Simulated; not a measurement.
**Geometry relaxation of CH₁₂OSi₄ (part 1 of 3)**

The run: geometry relaxation of CH₁₂OSi₄. Method and program: RKS PBE-D4/STO-3G.

It belongs to a series of runs on one base structure; here: start relaxed.

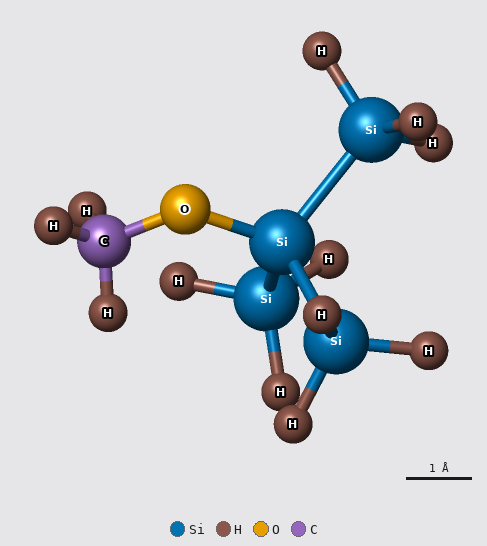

The starting structure (ball-and-stick view, seen at a tilt). Bond lengths as drawn: C–H 1.11 Å, C–O 1.42 Å, H–Si 1.46 Å, O–Si 1.68 Å and Si–Si 2.22 Å.

## Input
```yaml
crystal:
  periodic: [false, false, false]
  atoms:
    - { symbol: Si, position_ang: [0.0, 0.0, 0.0] }
    - { symbol: Si, position_ang: [0.0, 0.0, 2.22] }
    - { symbol: H, position_ang: [-1.3148, -0.4067, 2.7074] }
    - { symbol: H, position_ang: [1.0096, -0.9353, 2.7074] }
    - { symbol: H, position_ang: [0.3052, 1.342, 2.7074] }
    - { symbol: Si, position_ang: [2.0935, 0.0, -0.7393] }
    - { symbol: H, position_ang: [2.5508, -1.3762, -0.9079] }
    - { symbol: H, position_ang: [2.1573, 0.6939, -2.0222] }
    - { symbol: H, position_ang: [2.951, 0.6823, 0.2255] }
    - { symbol: O, position_ang: [-0.7913, 1.3709, -0.5594] }
    - { symbol: C, position_ang: [-2.1512, 1.4177, -0.9653] }
    - { symbol: H, position_ang: [-2.7687, 0.8215, -0.2614] }
    - { symbol: H, position_ang: [-2.5023, 2.4707, -0.9639] }
    - { symbol: H, position_ang: [-2.2473, 0.9975, -1.9882] }
    - { symbol: Si, position_ang: [-1.0456, -1.8115, -0.7393] }
    - { symbol: H, position_ang: [-1.7029, -2.4846, 0.3772] }
    - { symbol: H, position_ang: [-2.0454, -1.4265, -1.7311] }
    - { symbol: H, position_ang: [-0.0777, -2.7173, -1.3511] }
basis:
  gaussian: { orbitals: STO-3G }
hamiltonian:
  xc: pbe
  dispersion: d4
relax:
  f_tol: 0.02
  max_steps: 40
```

Run as:
```bash
dft run input.yaml --threads 1 --pin off --max-ram 2048MiB --backend cpu --events-out ev --progress --plain --runs-dir out
```

## Log
```
The last accepted step is kept in [file] (removed where the run ends without a failure and the disk answers)
Engine: dft, x86_64-unknown-linux-gnu
Functional definition: PBE
  parameter kappa = 0.804
  parameter beta = 0.06672455060314922
  exchange = pbe_x(kappa = kappa, mu = beta*pi^2/3)
  correlation = pbe_c(beta = beta)
779 factors; integrals over basis functions are off by at most 1.3e-5 eV
mean field evaluation 1: about -34359.3743 eV, gradient 3.1e1 eV
mean field evaluation 2: about -34354.9001 eV, gradient 5.1e1 eV
mean field evaluation 4: about -34362.5535 eV, gradient 2.0e0 eV
mean field evaluation 8: about -34362.4516 eV, gradient 8.5e-2 eV
mean field -34362.45158838 eV, -1262.7968041666 hartree, gradient 3.2e-5 eV, S^2 0.000000; 0 other end points of the search recorded, 0 dependent functions left out
the calculation of the forces begins
reference -34362.45161904 eV, -1262.7968052933 hartree; 41, 41 occupied and 17, 17 virtual orbitals, 779 factors
relax step   1: F+E_penalty+E_count = -34362.99822199 eV  Δ(F+E_penalty+E_count) = +0.000e0 eV  max|allowed force component| = 2.872e0 eV/Å  Δτ_max = 0.0000 Å  (23 SCF iters, accepted)
these checks for a lower state are left out or cut short: starts, cluster_reference, orbital_swaps, neighbouring_geometries, increment
779 factors; integrals over basis functions are off by at most 1.7e-5 eV
mean field evaluation 16: about -34362.8383 eV, gradient 5.5e0 eV
mean field -34362.84768043 eV, -1262.8113602812 hartree, gradient 1.2e-5 eV, S^2 0.000000; 0 other end points of the search recorded, 0 dependent functions left out
[... from here on the field's lines of each further geometry are left out, up to the last ...]
relax step   2: F+E_penalty+E_count = -34363.37470699 eV  Δ(F+E_penalty+E_count) = -3.765e-1 eV  max|allowed force component| = 1.231e0 eV/Å  Δτ_max = 0.1929 Å  (25 SCF iters, accepted)
relax step   3: F+E_penalty+E_count = -34363.44885784 eV  Δ(F+E_penalty+E_count) = -7.415e-2 eV  max|allowed force component| = 5.350e-1 eV/Å  Δτ_max = 0.1247 Å  (25 SCF iters, accepted)
relax step   4: F+E_penalty+E_count = -34363.49021646 eV  Δ(F+E_penalty+E_count) = -4.136e-2 eV  max|allowed force component| = 5.728e-1 eV/Å  Δτ_max = 0.2000 Å  (25 SCF iters, accepted)
relax step   5: F+E_penalty+E_count = -34363.51140410 eV  Δ(F+E_penalty+E_count) = -2.119e-2 eV  max|allowed force component| = 5.506e-1 eV/Å  Δτ_max = 0.1985 Å  (25 SCF iters, accepted)
relax step   6: F+E_penalty+E_count = -34363.53357104 eV  Δ(F+E_penalty+E_count) = -2.217e-2 eV  max|allowed force component| = 4.632e-1 eV/Å  Δτ_max = 0.1928 Å  (25 SCF iters, accepted)
relax step   7: F+E_penalty+E_count = -34363.55620145 eV  Δ(F+E_penalty+E_count) = -2.263e-2 eV  max|allowed force component| = 4.777e-1 eV/Å  Δτ_max = 0.2000 Å  (25 SCF iters, accepted)
relax step   8: F+E_penalty+E_count = -34363.58554805 eV  Δ(F+E_penalty+E_count) = -2.935e-2 eV  max|allowed force component| = 4.950e-2 eV/Å  Δτ_max = 0.2000 Å  (25 SCF iters, accepted)
relax step   9: F+E_penalty+E_count = -34363.59334005 eV  Δ(F+E_penalty+E_count) = -7.792e-3 eV  max|allowed force component| = 1.509e-2 eV/Å  Δτ_max = 0.1030 Å  (24 SCF iters, accepted)
relax step  10: F+E_penalty+E_count = -34363.58997207 eV  Δ(F+E_penalty+E_count) = +3.368e-3 eV  max|allowed force component| = 2.290e-1 eV/Å  Δτ_max = 0.1953 Å  (25 SCF iters, rejected (line search))
relax step  11: F+E_penalty+E_count = -34363.59685529 eV  Δ(F+E_penalty+E_count) = -3.515e-3 eV  max|allowed force component| = 6.927e-2 eV/Å  Δτ_max = 0.0953 Å  (24 SCF iters, accepted)
relax step  12: F+E_penalty+E_count = -34363.59713830 eV  Δ(F+E_penalty+E_count) = -2.830e-4 eV  max|allowed force component| = 1.183e-1 eV/Å  Δτ_max = 0.0974 Å  (24 SCF iters, accepted)
relax step  13: F+E_penalty+E_count = -34363.60071672 eV  Δ(F+E_penalty+E_count) = -3.578e-3 eV  max|allowed force component| = 7.353e-2 eV/Å  Δτ_max = 0.0227 Å  (25 SCF iters, accepted)
relax step  14: F+E_penalty+E_count = -34363.60374990 eV  Δ(F+E_penalty+E_count) = -3.033e-3 eV  max|allowed force component| = 6.060e-3 eV/Å  Δτ_max = 0.0656 Å  (24 SCF iters, accepted)
relax step  15: F+E_penalty+E_count = -34363.60319771 eV  Δ(F+E_penalty+E_count) = +5.522e-4 eV  max|allowed force component| = 2.253e-1 eV/Å  Δτ_max = 0.1965 Å  (23 SCF iters, rejected (line search))
relax step  16: F+E_penalty+E_count = -34363.60617519 eV  Δ(F+E_penalty+E_count) = -2.425e-3 eV  max|allowed force component| = 7.033e-2 eV/Å  Δτ_max = 0.0975 Å  (24 SCF iters, accepted)
relax step  17: F+E_penalty+E_count = -34363.60792118 eV  Δ(F+E_penalty+E_count) = -1.746e-3 eV  max|allowed force component| = 8.088e-2 eV/Å  Δτ_max = 0.0976 Å  (24 SCF iters, accepted)
relax step  18: F+E_penalty+E_count = -34363.60888569 eV  Δ(F+E_penalty+E_count) = -9.645e-4 eV  max|allowed force component| = 9.764e-2 eV/Å  Δτ_max = 0.0601 Å  (24 SCF iters, accepted)
relax step  19: F+E_penalty+E_count = -34363.60968167 eV  Δ(F+E_penalty+E_count) = -7.960e-4 eV  max|allowed force component| = 7.390e-2 eV/Å  Δτ_max = 0.0503 Å  (25 SCF iters, accepted)
relax step  20: F+E_penalty+E_count = -34363.61068965 eV  Δ(F+E_penalty+E_count) = -1.008e-3 eV  max|allowed force component| = 4.776e-2 eV/Å  Δτ_max = 0.0573 Å  (24 SCF iters, accepted)
relax step  21: F+E_penalty+E_count = -34363.61106130 eV  Δ(F+E_penalty+E_count) = -3.717e-4 eV  max|allowed force component| = 2.597e-2 eV/Å  Δτ_max = 0.0353 Å  (25 SCF iters, accepted)
relax step  22: F+E_penalty+E_count = -34363.61134709 eV  Δ(F+E_penalty+E_count) = -2.858e-4 eV  max|allowed force component| = 1.944e-2 eV/Å  Δτ_max = 0.0299 Å  (25 SCF iters, accepted)
the calculation of the forces begins
reference -34363.07718874 eV, -1262.8197945559 hartree; 41, 41 occupied and 17, 17 virtual orbitals, 781 factors
relax step  23: F+E_penalty+E_count = -34363.61148848 eV  Δ(F+E_penalty+E_count) = -1.414e-4 eV  max|allowed force component| = 1.823e-2 eV/Å  Δτ_max = 0.0348 Å  (25 SCF iters, accepted)
```

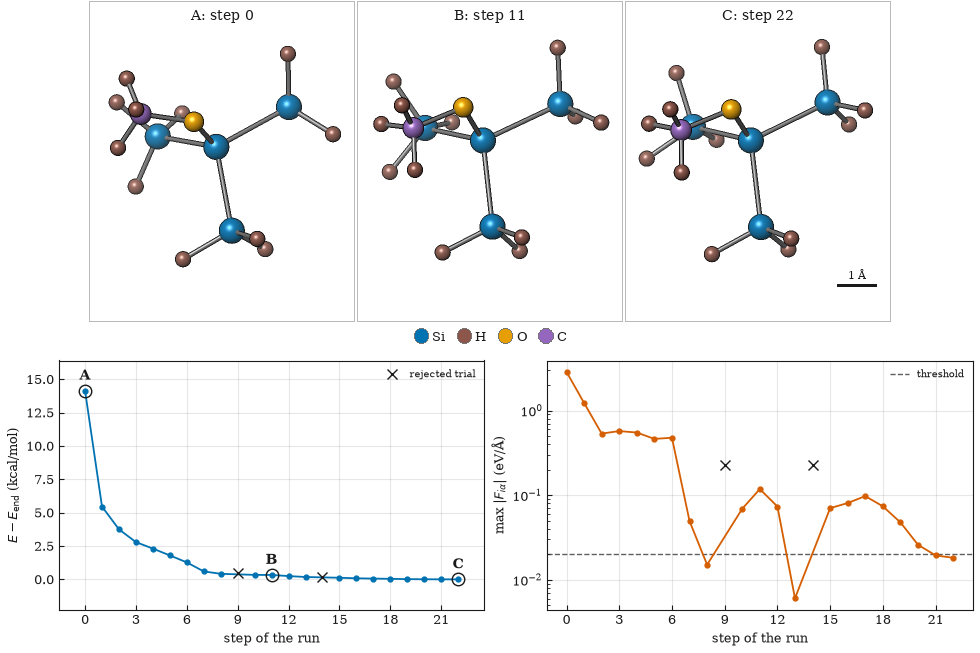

Frames of the relaxation (ball-and-stick view, seen at a tilt) above the curves, on which the letters mark them (the first geometry is step 0 here and step 1 in the log).

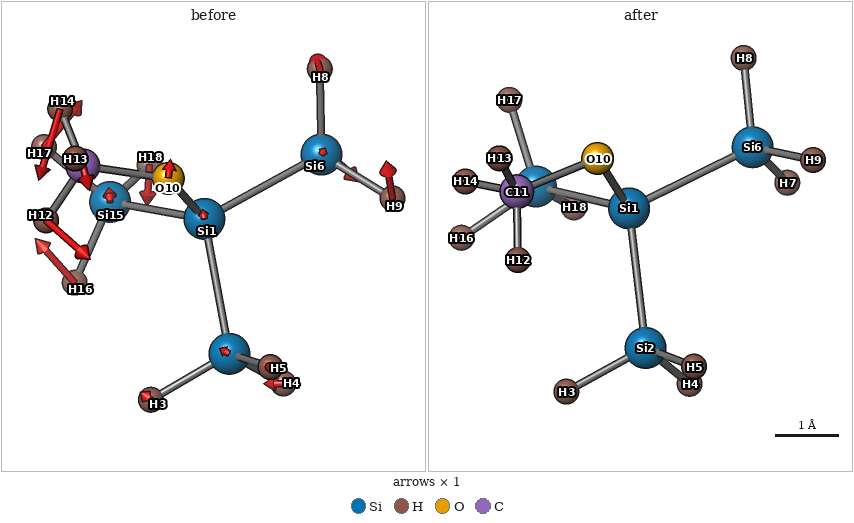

Before (left) and after (right) the relaxation, at one scale (ball-and-stick view, seen at a tilt). The red arrows give the displacements, at true length. The largest move after the best rigid fit is that of H14, 1.22 Å. Largest moves by element: H 1.22 Å, C 0.45 Å, O 0.32 Å, Si 0.28 Å. Among the contacts that change: Si1–O10 1.679 → 1.762 Å, Si1–Si15 2.218 → 2.277 Å, O10–C11 1.420 → 1.468 Å, Si1–Si6 2.220 → 2.264 Å. Among the angles that change: Si1–O10–C11 125.0° → 109.7°, Si6–Si1–O10 109.5° → 103.4°, O10–C11–H12 109.5° → 113.7°. Over 22 geometry steps the energy falls by 14.1 kcal/mol. Largest force component: 2.9 eV/Å at the start, 0.018 eV/Å at the end. The line search rejected the trial steps at points 9, 14 (counted from 0) and went back. (Atoms are counted from 1 in the order of the input.)

```
781 factors; integrals over basis functions are off by at most 2.8e-5 eV
mean field -34363.07715853 eV, -1262.8197934457 hartree, gradient 2.4e-5 eV, S^2 0.000000; 1 other end points of the search recorded, 0 dependent functions left out
the calculation of the forces begins
reference -34363.07718874 eV, -1262.8197945559 hartree; 41, 41 occupied and 17, 17 virtual orbitals, 781 factors
Total energy: -34363.61151869 eV, -1262.8394308194 hartree
Atom 0 at     0.001406    -0.032415    -0.178676 Å, force     0.002424    -0.002322    -0.005626 eV/Å
Atom 1 at    -0.142986    -0.051987     2.093430 Å, force    -0.002145    -0.001109    -0.001725 eV/Å
Atom 2 at    -1.495296    -0.318530     2.563169 Å, force     0.001363     0.000542     0.000678 eV/Å
Atom 3 at     0.713659    -1.098120     2.634297 Å, force    -0.000227     0.000698    -0.001548 eV/Å
Atom 4 at     0.286620     1.210406     2.677546 Å, force    -0.000737    -0.001162     0.002481 eV/Å
Atom 5 at     2.163227     0.079433    -0.841138 Å, force    -0.006129    -0.003616     0.005773 eV/Å
Atom 6 at     2.895975    -1.075508    -0.343054 Å, force     0.002690    -0.000701    -0.000130 eV/Å
Atom 7 at     2.282047     0.084703    -2.291436 Å, force     0.000331     0.000027    -0.004926 eV/Å
Atom 8 at     2.820713     1.272640    -0.329867 Å, force     0.003912     0.004160     0.001534 eV/Å
Atom 9 at    -0.709017     1.429496    -0.858939 Å, force    -0.014067     0.010107    -0.001216 eV/Å
Atom 10 at    -2.135076     1.492137    -0.516501 Å, force     0.018227    -0.005261     0.000379 eV/Å
Atom 11 at    -2.332942     1.539162     0.586559 Å, force    -0.001229    -0.000696    -0.001441 eV/Å
Atom 12 at    -2.541385     2.425722    -0.968900 Å, force    -0.004016     0.003220    -0.000393 eV/Å
Atom 13 at    -2.734572     0.634255    -0.920121 Å, force     0.000492     0.002127     0.000759 eV/Å
Atom 14 at    -0.997920    -1.903299    -1.006287 Å, force    -0.009148    -0.012620    -0.000363 eV/Å
Atom 15 at    -2.299673    -2.152526    -0.401461 Å, force     0.015376     0.000064    -0.008630 eV/Å
Atom 16 at    -1.187983    -1.828964    -2.448409 Å, force     0.002445    -0.001004     0.016191 eV/Å
Atom 17 at    -0.166596    -3.068205    -0.734408 Å, force    -0.009563     0.007547    -0.001799 eV/Å
Dipole moment:    -0.088983    -0.088129     0.076596 e Å
```

## Trajectory as extended XYZ (Å, eV, eV/Å), 23 frames, from step=1 to step=23
```
18
Properties=species:S:1:pos:R:3:forces:R:3 step=1 energy=-34362.99822
Si    0.0000    0.0000    0.0000   -0.4567  -0.9642   0.0073
Si    0.0000    0.0000    2.2200   -0.0592   0.0765   0.6694
H    -1.3148   -0.4067    2.7074    0.1637   0.0468   0.1731
H     1.0096   -0.9353    2.7074   -0.1163   0.0877   0.1167
H     0.3052    1.3420    2.7074   -0.0204  -0.1737   0.1610
Si    2.0935    0.0000   -0.7393    0.5476   0.3410  -0.2762
H     2.5508   -1.3762   -0.9079    0.0580   0.1490   0.0065
H     2.1573    0.6939   -2.0222    0.1995  -0.1043   0.0723
H     2.9510    0.6823    0.2255    0.1073  -0.0970  -0.1934
O    -0.7913    1.3709   -0.5594    1.3784   2.8724  -0.2710
C    -2.1512    1.4177   -0.9653    0.2316  -1.0965   0.4182
H    -2.7687    0.8215   -0.2614   -0.8963  -0.0593  -0.0846
H    -2.5023    2.4707   -0.9639   -0.0525   0.2199  -0.0186
H    -2.2473    0.9975   -1.9882   -0.6293  -0.0851  -0.4564
Si   -1.0456   -1.8115   -0.7393   -0.2172  -0.7484  -0.1468
H    -1.7029   -2.4846    0.3772   -0.0511  -0.1195  -0.2333
H    -2.0454   -1.4265   -1.7311    0.0540  -0.2585   0.0562
H    -0.0777   -2.7173   -1.3511   -0.2410  -0.0867  -0.0004
18
Properties=species:S:1:pos:R:3:forces:R:3 step=2 energy=-34363.37471
Si   -0.0457   -0.0144   -0.0224    0.4892  -0.9013   0.3513
Si   -0.0309    0.0118    2.2549   -0.0616  -0.0319   0.3247
H    -1.3106   -0.3879    2.8297    0.0137   0.0064  -0.0731
H     0.9637   -0.9104    2.7883    0.0018  -0.0252  -0.0798
H     0.2836    1.3212    2.8141    0.0008  -0.0065  -0.1182
Si    2.0985    0.0784   -0.7748    0.2650  -0.1741  -0.0247
H     2.5842   -1.2858   -0.9334    0.0238   0.0060  -0.0191
H     2.2497    0.7329   -2.0692   -0.1371  -0.0111   0.0531
H     3.0245    0.7325    0.1427   -0.1400   0.0270   0.0260
O    -0.7137    1.4564   -0.5802    0.1073   1.2315  -0.3709
C    -2.1060    1.4681   -0.9570   -0.6778  -0.3510  -0.0474
H    -2.7986    0.9205   -0.2615    0.0720   0.0675   0.0125
H    -2.4436    2.5305   -0.9785    0.0351   0.0535  -0.0103
H    -2.2974    1.0456   -1.9821    0.0720  -0.0007   0.0631
Si   -1.0619   -1.9235   -0.7460   -0.2537  -0.1177  -0.2122
H    -1.7559   -2.6473    0.3125    0.0704   0.1070   0.0587
H    -2.0699   -1.6167   -1.7521    0.0115   0.0190   0.0058
H    -0.1498   -2.8735   -1.3694    0.1075   0.1014   0.0604
```

The PBE-D4/STO-3G relaxation behind this (18 atoms in its input) took 5.4 min of wall time on one thread of Intel Xeon at 2.5 GHz (Skylake/Cascade Lake), with a peak memory of 0.16 GiB. The host was shared, so the time is rough. The program was a development build.
